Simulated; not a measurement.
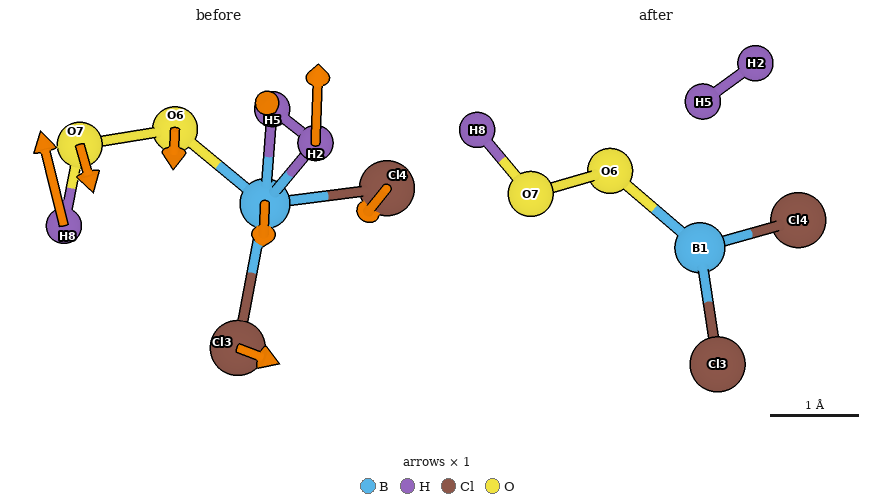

The structure of BH$_{3}$O$_{2}$Cl$_{2}$ (started from a transition state, displaced along its imaginary mode) before (left) and after (right) a relaxation, at one scale. The orange arrows give the displacements, at their true length.

A ball-and-stick model, seen from a free direction.

The calculation used an electronic-structure code, RKS PBE0-D4/def2-TZVP. Settings: force threshold 0.005 eV/Å; at most 200 steps.

What changed between the two?

Answer. After 72 accepted moves (94 points after the start) the energy has fallen by 1.280 eV. Largest force component: 2.2 eV/Å at the start, 0.002 eV/Å at the end. The line search rejected the trial steps at points 7, 11, 15, 17, 24, 27, 32, 34 and more of the run, counted from 0. The forces were under the threshold at step 85 (counted from 0), but the run went on from there. The largest move after the best rigid fit is that of H2, 1.33 Å. Largest moves by element: H 1.33 Å, Cl 0.93 Å, B 0.80 Å, O 0.60 Å. Among the contacts that change: B1–H2 1.554 → 3.610 Å, B1–H5 1.431 → 3.258 Å, B1–Cl3 1.799 → 1.736 Å, B1–Cl4 1.795 → 1.745 Å. Bonds break: B1–H5 (1.43 → 3.26 Å). Bond angles that change, for instance: Cl3–B1–Cl4 116.6° → 122.0°, Cl3–B1–O6 121.1° → 124.0°, B1–O6–O7 110.8° → 113.6°. Among other motions, groups turn about O6–O7 by about 125°. The run took about 14 core-minutes on a shared host.
